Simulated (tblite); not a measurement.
# Geometry relaxation of C5H7NSSi

- system: C5H7NSSi
- method: GFN2-xTB geometry optimisation, gas phase (tblite 0.8.0)

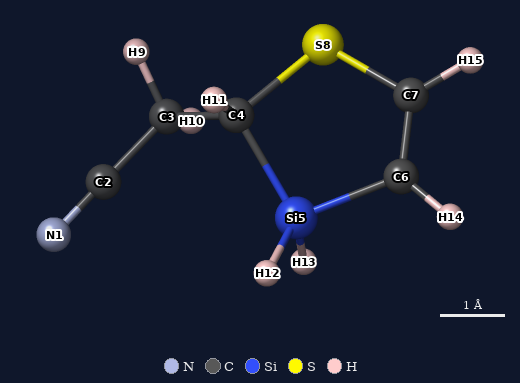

*The structure as given in the input (ball-and-stick view, seen at a tilt; atoms are numbered from 1 in the order of the input).*

Bond lengths as drawn: C–C 1.31 to 1.49 Å, C–H 1.09 to 1.13 Å, C–N 1.16 Å, C–S 1.76 to 1.81 Å, C–Si 1.84 to 1.87 Å and H–Si 1.45 to 1.47 Å.

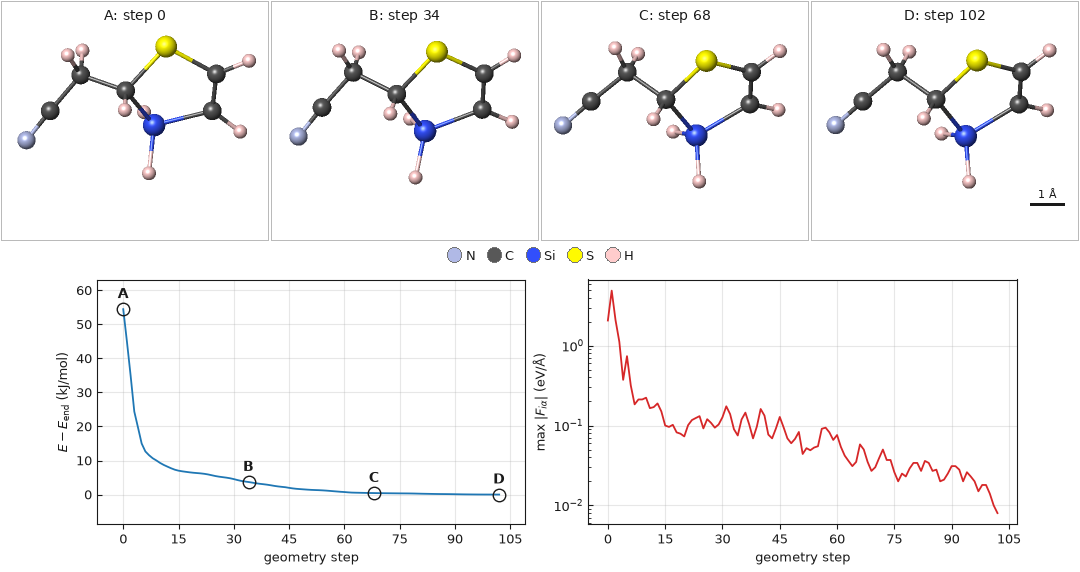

*Frames of the relaxation (ball-and-stick view, seen at a tilt) above the curves, on which the letters mark them (steps are counted from 0).*

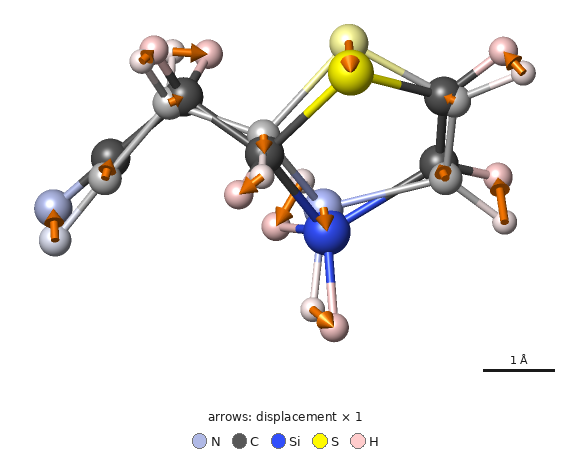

*Start (faint) and end (solid) with the displacements as orange arrows, at true length (ball-and-stick view, seen at a tilt). The two geometries are laid on each other by the best rigid fit.*

The atom that moves furthest after the best rigid fit is H14 (0.85 Å). Largest moves by element: H 0.85 Å, S 0.79 Å, N 0.54 Å, Si 0.36 Å, C 0.35 Å. Among the contacts that change: C4–Si5 1.868 → 1.931 Å, C3–C4 1.489 → 1.531 Å, C3–H9 1.128 → 1.096 Å, C4–S8 1.805 → 1.836 Å. Among the angles that change: Si5–C4–S8 99.3° → 108.3°, S8–C7–H15 121.8° → 113.1°, C6–Si5–H12 107.3° → 114.6°. After 102 geometry steps the energy has fallen by 54.5 kJ/mol. The largest force component goes from 2.1 to 0.008 eV/Å. (Atoms are counted from 1 in the order of the input.)

The input and output of the run follow.

## The input
```
{"job": {"kind": "relax", "xc": "GFN2-xTB", "basis": "xTB"}, "charge": 0, "multiplicity": 1}
N     -3.207900    -1.602200     0.384900
C     -2.606000    -0.706500    -0.040700
C     -1.825200     0.406200    -0.547900
C     -0.476300     0.517600     0.072200
Si     0.576500    -1.004600    -0.183800
C      2.235400    -0.215300    -0.209400
C      2.195700     1.068500    -0.460500
S      0.587600     1.744800    -0.715800
H     -2.342300     1.379700    -0.308100
H     -1.781800     0.379200    -1.661400
H     -0.519300     0.719800     1.146400
H      0.546000    -1.921000     0.965200
H      0.349300    -1.675900    -1.443700
H      3.157100    -0.780900    -0.025900
H      3.106800     1.698600    -0.499200
```

The first line tells a small driver script what to run in tblite; the rest is the geometry in Å.

Command:
```bash
OMP_NUM_THREADS=1 python <driver script> task.json out
```

## What the program printed
```
step      E/eV     max force
  0    -600.72027    2.167
  1    -600.81859    6.271
  2    -600.92209    2.767
  3    -601.03204    1.168
  4    -601.08019    0.491
  5    -601.12926    0.953
  6    -601.15329    0.439
  7    -601.16482    0.276
  8    -601.17412    0.225
  9    -601.18090    0.245
 10    -601.18836    0.263
 11    -601.19450    0.197
 12    -601.19967    0.201
 13    -601.20466    0.193
 14    -601.20898    0.191
 15    -601.21191    0.161
 16    -601.21387    0.098
 17    -601.21545    0.141
 18    -601.21696    0.118
 19    -601.21822    0.109
 20    -601.21918    0.081
 21    -601.22016    0.117
 22    -601.22148    0.138
 23    -601.22336    0.155
 24    -601.22579    0.153
 25    -601.22825    0.116
 26    -601.23017    0.139
 27    -601.23169    0.122
 28    -601.23318    0.116
 29    -601.23504    0.111
 30    -601.23757    0.151
 31    -601.24050    0.200
 32    -601.24307    0.159
 33    -601.24491    0.095
 34    -601.24646    0.095
 35    -601.24829    0.131
 36    -601.25022    0.158
 37    -601.25182    0.114
 38    -601.25310    0.089
 39    -601.25452    0.117
 40    -601.25629    0.167
 41    -601.25824    0.142
 42    -601.25987    0.082
 43    -601.26112    0.082
 44    -601.26230    0.119
 45    -601.26422    0.130
 46    -601.26589    0.096
 47    -601.26716    0.086
 48    -601.26804    0.081
 49    -601.26885    0.083
 50    -601.26966    0.083
 51    -601.27036    0.053
 52    -601.27084    0.056
 53    -601.27124    0.059
 54    -601.27180    0.059
 55    -601.27253    0.072
 56    -601.27343    0.101
 57    -601.27440    0.099
 58    -601.27532    0.086
 59    -601.27623    0.087
 60    -601.27694    0.083
 61    -601.27789    0.069
 62    -601.27862    0.050
 63    -601.27893    0.053
 64    -601.27918    0.042
 65    -601.27942    0.043
 66    -601.27969    0.061
 67    -601.27992    0.051
 68    -601.28008    0.037
 69    -601.28023    0.033
 70    -601.28039    0.032
 71    -601.28054    0.040
 72    -601.28067    0.052
 73    -601.28079    0.038
 74    -601.28090    0.038
 75    -601.28101    0.029
 76    -601.28110    0.026
 77    -601.28118    0.029
 78    -601.28131    0.033
 79    -601.28152    0.043
 80    -601.28180    0.042
 81    -601.28207    0.039
 82    -601.28230    0.033
 83    -601.28250    0.039
 84    -601.28271    0.038
 85    -601.28291    0.029
 86    -601.28306    0.030
 87    -601.28316    0.025
 88    -601.28326    0.024
 89    -601.28340    0.033
 90    -601.28359    0.037
 91    -601.28379    0.039
 92    -601.28398    0.033
 93    -601.28412    0.023
 94    -601.28422    0.035
 95    -601.28432    0.025
 96    -601.28442    0.026
 97    -601.28449    0.020
 98    -601.28453    0.020
 99    -601.28456    0.021
100    -601.28458    0.020
101    -601.28461    0.014
102    -601.28463    0.009
```

## Trajectory as extended XYZ (Å, eV, eV/Å), 7 of the 103 frames kept, from step=0 to step=102
```
15
Properties=species:S:1:pos:R:3:forces:R:3 step=0 energy=-600.72027
N    -3.2079   -1.6022    0.3849    1.1100   1.6750  -0.8100
C    -2.6060   -0.7065   -0.0407   -0.6790  -1.1640   0.5930
C    -1.8252    0.4062   -0.5479   -1.3910   1.3660  -0.4480
C    -0.4763    0.5176    0.0722    0.9170  -0.9140   0.5360
Si    0.5765   -1.0046   -0.1838    0.2380  -2.0660   0.5840
C     2.2354   -0.2153   -0.2094    1.1360  -1.4480   0.3690
C     2.1957    1.0685   -0.4605    0.5830   1.0930  -0.0730
S     0.5876    1.7448   -0.7158    0.3200   1.7670  -0.3380
H    -2.3423    1.3797   -0.3081   -0.1500  -0.8030  -0.1990
H    -1.7818    0.3792   -1.6614    0.0930  -0.2660   0.6060
H    -0.5193    0.7198    1.1464   -0.2320   0.3410  -0.1070
H     0.5460   -1.9210    0.9652   -0.2210   0.0640  -0.0870
H     0.3493   -1.6759   -1.4437   -0.2630  -0.1000  -0.3630
H     3.1571   -0.7809   -0.0259   -0.3530   0.5290  -0.1030
H     3.1068    1.6986   -0.4992   -1.1080  -0.0750  -0.1610
15
Properties=species:S:1:pos:R:3:forces:R:3 step=17 energy=-601.21545
N    -3.1400   -1.5403    0.3698    0.0250   0.0600  -0.0510
C    -2.5617   -0.6523   -0.0606    0.0150  -0.0170   0.0740
C    -1.8000    0.4595   -0.5689   -0.0050  -0.0130  -0.0140
C    -0.4103    0.4663    0.0645   -0.0940  -0.1020   0.0260
Si    0.6261   -1.1465   -0.1390   -0.0430  -0.0020  -0.0190
C     2.2559   -0.2297   -0.1932   -0.0410  -0.0640  -0.0310
C     2.1470    1.0758   -0.4497    0.0280   0.0320  -0.0190
S     0.5959    1.8470   -0.6071    0.0400   0.0370   0.0460
H    -2.3378    1.3860   -0.3422   -0.0150   0.0140   0.0040
H    -1.7367    0.3664   -1.6565    0.0820  -0.0190  -0.0210
H    -0.5135    0.6979    1.1283   -0.0370  -0.0020   0.0160
H     0.4038   -2.0328    0.9975    0.0170   0.0400   0.0150
H     0.2578   -1.7714   -1.4165    0.0370  -0.0080   0.0260
H     3.2332   -0.6718   -0.0834   -0.0300  -0.0020  -0.0310
H     2.9760    1.7538   -0.5706    0.0210   0.0460  -0.0190
15
Properties=species:S:1:pos:R:3:forces:R:3 step=34 energy=-601.24646
N    -3.1601   -1.4922    0.3320    0.0030   0.0590  -0.0540
C    -2.5627   -0.6237   -0.1116    0.0090   0.0000  -0.0250
C    -1.7557    0.4579   -0.6176    0.0390  -0.0290   0.0390
C    -0.4345    0.4564    0.1567   -0.0250  -0.0390  -0.0080
Si    0.6240   -1.1446   -0.0773   -0.0460   0.0360   0.0030
C     2.2360   -0.2278   -0.2848   -0.0090  -0.0320  -0.0740
C     2.1287    1.0944   -0.4347   -0.0100   0.0030  -0.0080
S     0.5946    1.8996   -0.3190   -0.0080   0.0600  -0.0430
H    -2.3048    1.3990   -0.4908    0.0630  -0.0420   0.0270
H    -1.5759    0.3093   -1.6881   -0.0010  -0.0060   0.0740
H    -0.6445    0.6136    1.2190   -0.0580  -0.0190  -0.0520
H     0.4488   -1.9659    1.1163    0.0520  -0.0200  -0.0080
H     0.2509   -1.8387   -1.3178   -0.0550   0.0180   0.0750
H     3.2011   -0.6951   -0.3765    0.0520  -0.0140   0.0290
H     2.9495    1.7657   -0.6332   -0.0080   0.0270   0.0260
15
Properties=species:S:1:pos:R:3:forces:R:3 step=51 energy=-601.27036
N    -3.2681   -1.4228    0.1807    0.0080   0.0020  -0.0350
C    -2.5791   -0.5978   -0.2089   -0.0050   0.0440  -0.0020
C    -1.6839    0.4427   -0.6442    0.0020  -0.0010  -0.0120
C    -0.4418    0.4286    0.2492   -0.0200   0.0200   0.0030
Si    0.6403   -1.1499   -0.0036   -0.0090   0.0230   0.0350
C     2.2039   -0.2201   -0.4179    0.0020   0.0220   0.0010
C     2.0948    1.1115   -0.4340   -0.0110   0.0010  -0.0370
S     0.5879    1.9087   -0.1012    0.0320  -0.0330   0.0020
H    -2.2076    1.4042   -0.5900    0.0180  -0.0360   0.0250
H    -1.4004    0.2629   -1.6857   -0.0370   0.0250   0.0040
H    -0.7559    0.5488    1.2872   -0.0030  -0.0160   0.0100
H     0.6874   -1.9198    1.2354    0.0000  -0.0140   0.0320
H     0.0643   -1.9101   -1.1149    0.0350  -0.0360  -0.0160
H     3.1554   -0.6786   -0.6317    0.0010   0.0040  -0.0040
H     2.8983    1.7996   -0.6481   -0.0150  -0.0040  -0.0060
15
Properties=species:S:1:pos:R:3:forces:R:3 step=68 energy=-601.28008
N    -3.3479   -1.3658   -0.0139    0.0100   0.0130  -0.0180
C    -2.5975   -0.5570   -0.3143    0.0120  -0.0350   0.0040
C    -1.6317    0.4551   -0.6495   -0.0030   0.0020   0.0010
C    -0.4504    0.3889    0.3236   -0.0160   0.0020  -0.0040
Si    0.6659   -1.1692    0.0838   -0.0010   0.0020   0.0250
C     2.1633   -0.2163   -0.4962   -0.0150   0.0110  -0.0230
C     2.0470    1.1136   -0.4592    0.0000   0.0010  -0.0050
S     0.5870    1.8839    0.0791    0.0140  -0.0050  -0.0010
H    -2.1222    1.4328   -0.5921   -0.0130  -0.0030  -0.0080
H    -1.2918    0.3000   -1.6779   -0.0020   0.0160   0.0140
H    -0.8338    0.4725    1.3412    0.0150  -0.0110   0.0130
H     0.8431   -1.8536    1.3642   -0.0110   0.0090   0.0100
H     0.0677   -2.0339   -0.9331   -0.0120   0.0020  -0.0110
H     3.0818   -0.6603   -0.8427    0.0120  -0.0050   0.0080
H     2.8149    1.8172   -0.7405    0.0110  -0.0020  -0.0050
15
Properties=species:S:1:pos:R:3:forces:R:3 step=85 energy=-601.28291
N    -3.3131   -1.4272   -0.0999    0.0130  -0.0090   0.0120
C    -2.5749   -0.5876   -0.3394   -0.0010   0.0090   0.0030
C    -1.6403    0.4686   -0.6235    0.0050   0.0010  -0.0090
C    -0.4455    0.4039    0.3317   -0.0050   0.0110  -0.0150
Si    0.6572   -1.1638    0.0953    0.0130  -0.0010   0.0260
C     2.1607   -0.2267   -0.4977    0.0060  -0.0050  -0.0010
C     2.0512    1.1044   -0.4820    0.0060  -0.0140   0.0050
S     0.5967    1.8909    0.0477   -0.0060  -0.0220   0.0100
H    -2.1605    1.4280   -0.5250   -0.0070  -0.0190  -0.0100
H    -1.3032    0.3643   -1.6594    0.0100   0.0270   0.0040
H    -0.8066    0.4979    1.3567   -0.0050   0.0080  -0.0050
H     0.8164   -1.8324    1.3879    0.0060   0.0070  -0.0200
H     0.0518   -2.0308   -0.9157   -0.0050   0.0040  -0.0020
H     3.0814   -0.6798   -0.8294   -0.0260   0.0040   0.0010
H     2.8242    1.7981   -0.7748   -0.0050  -0.0020  -0.0010
15
Properties=species:S:1:pos:R:3:forces:R:3 step=102 energy=-601.28463
N    -3.2562   -1.4649   -0.1533    0.0080   0.0030  -0.0010
C    -2.5412   -0.6008   -0.3756   -0.0050  -0.0020  -0.0030
C    -1.6283    0.4830   -0.6240   -0.0060   0.0030   0.0000
C    -0.4491    0.4129    0.3503   -0.0060   0.0030  -0.0040
Si    0.6456   -1.1617    0.1206    0.0010   0.0020  -0.0010
C     2.1380   -0.2358   -0.5146    0.0060  -0.0020  -0.0030
C     2.0408    1.0958   -0.4897    0.0030  -0.0040  -0.0010
S     0.6065    1.8912    0.0828    0.0020  -0.0070   0.0020
H    -2.1726    1.4268   -0.5090    0.0030   0.0000  -0.0010
H    -1.2709    0.4182   -1.6562    0.0000  -0.0060   0.0070
H    -0.8271    0.5079    1.3689    0.0040   0.0010   0.0010
H     0.8379   -1.8136    1.4161   -0.0040   0.0040   0.0000
H     0.0186   -2.0386   -0.8678   -0.0010  -0.0010   0.0010
H     3.0431   -0.6971   -0.8747   -0.0040   0.0050  -0.0010
H     2.8106    1.7846   -0.8012   -0.0010   0.0010   0.0030
```

## Summary

- outcome: converged
- total energy: −601.2846 eV
- hardware: 1 CPU thread, shared host
- wall time: 1.3 s
- peak memory: 0.18 GiB

Hardware used: one thread of Arm Neoverse N1. The machine was shared with other jobs.
